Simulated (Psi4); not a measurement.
# SiN2H5 (SMILES N[SiH]N): UCCSD/def2-SVPD

What is the vertical electron affinity of SiN2H5 at UCCSD/def2-SVPD? 

The calculation is run with Psi4 1.11.

## (1) The molecule

SiN2H5: 8 atoms, total charge 0, spin state doublet. As SMILES, `N[SiH]N`. The shape is that of a PBE0-D4/def2-TZVP optimisation. This is one conformer, not always the lowest.

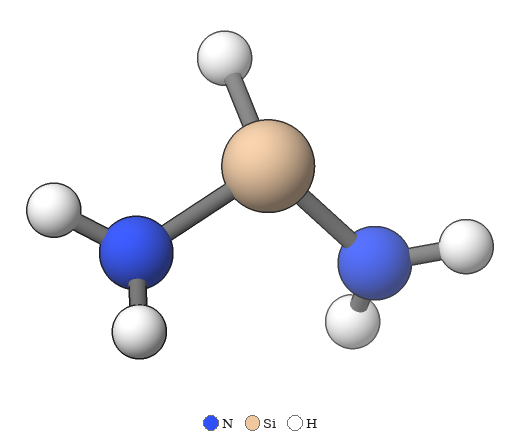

Viewed from a chosen angle; nitrogen blue, silicon light orange, hydrogen white.

## (2) The energy at UCCSD/def2-SVPD

Contents of input.inp:

```
memory 1.6 GB

molecule geom {
  0 2
  N     -1.94074873     1.17559862    -1.45187658
  Si     0.99720848     1.09585218    -0.09580911
  N      1.49193878    -1.98912572     0.80332258
  H     -3.43533312     0.27306543    -0.68899415
  H     -2.45021889     2.54999643    -2.65846671
  H      1.35379980     2.55887815     2.31510348
  H      1.38101185    -3.39016867    -0.48225811
  H      2.77581870    -2.38199978     2.15334292
  units au
  symmetry c1
  no_reorient
  no_com
}

set reference uhf
set puream true
set e_convergence 1e-09
set d_convergence 1e-08
set scf_type pk
set num_frozen_docc 7
set maxiter 200

result, w = energy('ccsd/def2-SVPD', return_wfn=True)
```

Started as:

```
$ psi4 input.inp input.out -n 1
```

input.out:

```text
[...]
  Running in c1 symmetry.
[...]
  Nuclear repulsion =  111.028710903504304
[...]
  Multiplicity = 2
[...]
  Nalpha       = 17
  Nbeta        = 16
[...]
    Number of basis functions: 104
[...]
   @UHF iter   1:  -400.44015893999455   -6.19296e-01   5.20418e-03 DIIS/ADIIS
[...]
   @UHF iter  14:  -400.59364242707147   -4.49063e-12   5.22372e-09 DIIS
[...]
   @S^2 Observed:                7.545164346E-01
[...]
    Orbital Energies [Eh]
    ---------------------
    Alpha Occupied:
       1A    -68.773770     2A    -15.541665     3A    -15.537906
       4A     -6.136671     5A     -4.252274     6A     -4.245044
       7A     -4.244135     8A     -1.138306     9A     -1.109065
      10A     -0.715395    11A     -0.666362    12A     -0.658266
      13A     -0.572020    14A     -0.518415    15A     -0.455864
      16A     -0.409754    17A     -0.296186
    Alpha Virtual:
      18A      0.096617    19A      0.117486    20A      0.141143
      21A      0.171273    22A      0.181387    23A      0.188340
      24A      0.208130    25A      0.221010    26A      0.234051
[...]
  @UHF Final Energy:  -400.59364242707147
   => Energetics <=
    Nuclear Repulsion Energy =            111.0287109035043045
    One-Electron Energy =                -773.1740492942958554
    Two-Electron Energy =                 261.5516959637200216
    Total Energy =                       -400.5936424270714724
  UHF NO Occupations:
  HONO-2 :   15  A 1.9995498
  HONO-1 :   16  A 1.9984694
[...]
 Multipole Moments:
 ------------------------------------------------------------------------------------
     Multipole            Electronic (a.u.)      Nuclear  (a.u.)        Total (a.u.)
 ------------------------------------------------------------------------------------
 L = 1.  Multiply by 2.5417464519 to convert [e a0] to [Debye]
 Dipole X            :        -10.6038343           10.4443274           -0.1595069
 Dipole Y            :         -9.5216725            9.2570124           -0.2646602
 Dipole Z            :          5.1464894           -5.2424781           -0.0959887
 Magnitude           :                                                    0.3235758
[...]
      * MP2 total energy                      = -401.047565146164402
[...]
      * CCSD total energy                     = -401.080229017009401
[...]
```

Wall time 64 s (1 thread of Intel Xeon 6975P-C (Granite Rapids), shared host); peak memory 1.1 GiB.

## (3) The singlet anion, same level

Contents of h5n2si.xyz:

```xyz
8
H5N2Si
N     -1.027000     0.622100    -0.768300
Si     0.527700     0.579900    -0.050700
N      0.789500    -1.052600     0.425100
H     -1.817900     0.144500    -0.364600
H     -1.296600     1.349400    -1.406800
H      0.716400     1.354100     1.225100
H      0.730800    -1.794000    -0.255200
H      1.468900    -1.260500     1.139500
```

Contents of job.py:

```python
import psi4

psi4.set_memory('1600 MB')
psi4.set_num_threads(1)
psi4.set_output_file('psi4.out', False)

with open('h5n2si.xyz') as f:
    atoms = ''.join(f.readlines()[2:])
mol = psi4.geometry('-1 1\n' + atoms + 'symmetry c1\nno_reorient\nno_com')

psi4.set_options(dict(puream=True, e_convergence=1e-09, d_convergence=1e-08, scf_type='pk', num_frozen_docc=7))

result = psi4.energy("ccsd/def2-SVPD")
print(f'ccsd/def2-SVPD energy: {result:.10f} Eh')
```

Started as:

```
$ python job.py
```

psi4.out:

```text
[...]
  Running in c1 symmetry.
[...]
  Nuclear repulsion =  111.028710907775093
[...]
  Multiplicity = 1
[...]
  Nalpha       = 17
  Nbeta        = 17
[...]
    Number of basis functions: 104
[...]
   @RHF iter   1:  -400.31917445166255   -4.98311e-01   6.00474e-03 ADIIS/DIIS
[...]
   @RHF iter  13:  -400.54217294076608   -2.75122e-11   7.15887e-09 DIIS
[...]
    Orbital Energies [Eh]
    ---------------------
    Doubly Occupied:
       1A    -68.517522     2A    -15.341838     3A    -15.340849
       4A     -5.880776     5A     -3.991915     6A     -3.991130
       7A     -3.989653     8A     -0.938510     9A     -0.912210
      10A     -0.497809    11A     -0.472101    12A     -0.461999
      13A     -0.368605    14A     -0.293993    15A     -0.242154
      16A     -0.208779    17A      0.011498
[...]
  @RHF Final Energy:  -400.54217294076608
   => Energetics <=
    Nuclear Repulsion Energy =            111.0287109077750927
    One-Electron Energy =                -780.2650799488011444
    Two-Electron Energy =                 268.6941961002599442
    Total Energy =                       -400.5421729407660791
[...]
 Multipole Moments:
 ------------------------------------------------------------------------------------
     Multipole            Electronic (a.u.)      Nuclear  (a.u.)        Total (a.u.)
 ------------------------------------------------------------------------------------
 L = 1.  Multiply by 2.5417464519 to convert [e a0] to [Debye]
 Dipole X            :        -12.0517933           10.4443273           -1.6074660
 Dipole Y            :        -10.9978475            9.2570124           -1.7408351
 Dipole Z            :          5.8820408           -5.2424782            0.6395626
 Magnitude           :                                                    2.4542807
[...]
      * MP2 total energy                      = -401.029904084588964
[...]
      * CCSD total energy                     = -401.064453328160539
```

The script printed:

```text
ccsd/def2-SVPD energy: -401.0644533282 Eh
```

It took 23 s on 1 thread of Intel Xeon 6975P-C (Granite Rapids), shared host; peak memory 1 GiB.

## (4) Summary of results

At UCCSD/def2-SVPD, 7 core orbitals frozen:

| quantity | value |
| --- | --- |
| doublet SiN2H5: total energy | -401.08023 Eh |
| doublet SiN2H5: HOMO energy (Hartree–Fock orbitals) (highest over α and β) | -8.06 eV |
| doublet SiN2H5: LUMO energy (Hartree–Fock orbitals) (lowest over α and β) | 1.92 eV |
| doublet SiN2H5: correlation energy (7 core orbitals frozen) | -486.6 mEh |
| doublet SiN2H5: ⟨S²⟩ of the reference determinant | 0.755 |
| doublet SiN2H5: T1 diagnostic | 0.021 |
| singlet anion: total energy | -401.06445 Eh |
| singlet anion: HOMO energy (Hartree–Fock orbitals) | 0.31 eV |
| singlet anion: LUMO energy (Hartree–Fock orbitals) | 6.94 eV |
| singlet anion: HOMO–LUMO gap (to an unbound level, set by the basis) | 6.62 eV |
| singlet anion: correlation energy (7 core orbitals frozen) | -522.3 mEh |
| singlet anion: T1 diagnostic | 0.017 |
| vertical electron affinity (to the singlet anion) | -0.429 eV |

The anion lies 0.43 eV (41.4 kJ/mol) above the neutral: the electron isn't bound at this level, and such a value depends on the basis. The HOMO (singlet anion) lies at positive energy, 0.31 eV: the electron is unbound at this level or held by a compact basis; values depend on the basis.
